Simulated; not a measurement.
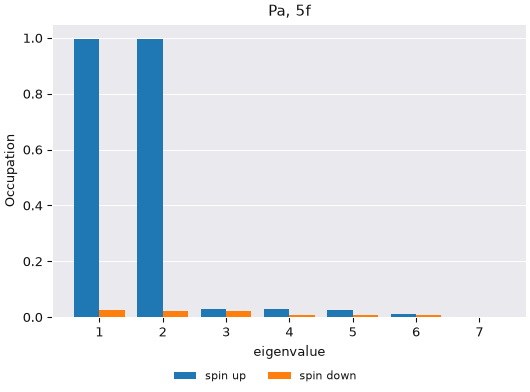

Eigenvalues of the local occupation matrix of the f shell (Löwdin-orthogonalised atomic projectors). System: PaBr3, space group Pm-3m (No. 221), 4 atoms in the cell, ReO3 type. DFT PBE+U, scalar-relativistic, plane waves, PAW, Ueff = 3 eV on Pa f, spin-polarised, 2×2×2 k mesh, 420 eV cutoff.

Counting eigenvalues over 0.6 as filled, Pa has 2 filled f states (f²), 2 up and 0 down; the eigenvalues sum to 2.2.

The structure was built from a prototype or by substitution, so it need not be a known phase. The k mesh is coarse for this system. Spin-orbit coupling is left out, which matters for Pa. Open shells can settle in several states, and this one need not be the lowest.

Run time: the PBE+U single point behind this (4 atoms in its input) took 3 min (wall time) on 2 threads (processor not recorded). The program was a development build.
